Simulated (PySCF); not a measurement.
**Core-level calculation of GeF4**

System: GeF4, SMILES [F][Ge]([F])([F])[F].
Method: delta-SCF UKS SCAN, pcX-2 on the ionised atom, pcseg-1 elsewhere, spin-free X2C (PySCF 2.14.0).

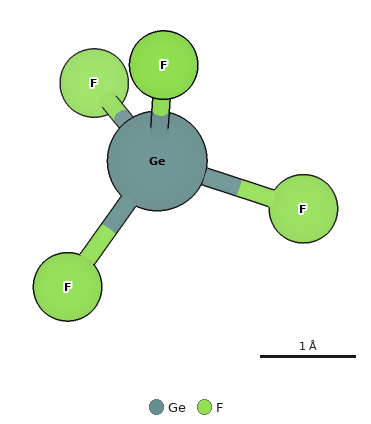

Fig. 1: The input geometry (ball-and-stick view, seen at a tilt). Sticks mark near contacts. Bond lengths as drawn: F–Ge 1.67 Å.

The input:
```
{"job": {"kind": "xps", "holes": 3}, "charge": 0, "multiplicity": 1}
Ge     0.000132     0.000085    -0.000042
F     -0.876071    -1.087143    -0.908272
F     -0.900255     1.382230     0.232048
F      1.409970     0.383414    -0.800628
F      0.366223    -0.678586     1.476894
```

The first line tells a small driver script what to run in PySCF; the rest is the geometry in Å.

Machine: 1 CPU thread, shared host.

Launched with:
```bash
OMP_NUM_THREADS=1 python <driver script> task.json out
```

Output:
```
ground state, core basis on atom 1 (F), 114 functions
  cycle   1  E = -2493.51671370  |g| = 1.02e+00
  cycle   2  E = -2493.12879934  |g| = 1.89e+00
  cycle   3  E = -2493.68468251  |g| = 8.15e-02
  cycle   4  E = -2493.68466392  |g| = 8.58e-02
  cycle   5  E = -2493.68572204  |g| = 8.15e-03
  cycle   6  E = -2493.68573023  |g| = 1.92e-03
  cycle   7  E = -2493.68573403  |g| = 3.54e-04
  E(ground) = -2493.80140844 Eh
hole in F 1s of atom 1
  cycle   1  E = -2467.28709228  |g| = 2.58e+00
  cycle   2  E = -2467.21994848  |g| = 2.15e+00
  cycle   3  E = -2468.08933264  |g| = 5.25e-01
  cycle   4  E = -2468.10188207  |g| = 4.76e-01
  cycle   5  E = -2468.17682037  |g| = 2.16e-02
  cycle   6  E = -2468.17697281  |g| = 5.45e-03
  cycle   7  E = -2468.17698405  |g| = 1.31e-03
  cycle   8  E = -2468.17698326  |g| = 9.66e-04
  cycle   9  E = -2468.17698446  |g| = 4.95e-04
  E(ion) = -2468.30180947 Eh   <S^2> = 0.7569   hole on atom = 1.000   binding energy = 693.879 eV
```

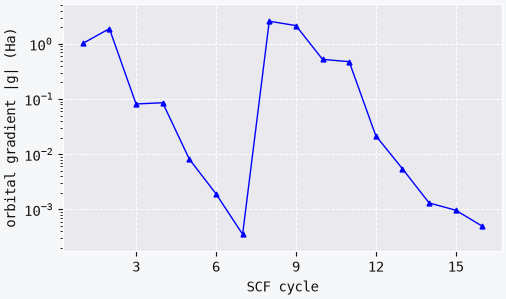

Fig. 2: Convergence of the self-consistent field: orbital gradient |g| against the SCF cycle. All cycles printed in the log are drawn one after another.

Results in brief:

| quantity | value |
| --- | --- |
| outcome | converged |
| wall time | 2.9 s |
| peak memory | 0.5 GiB |

Hardware: one thread of Intel Xeon 6975P-C. The machine was shared with other jobs.
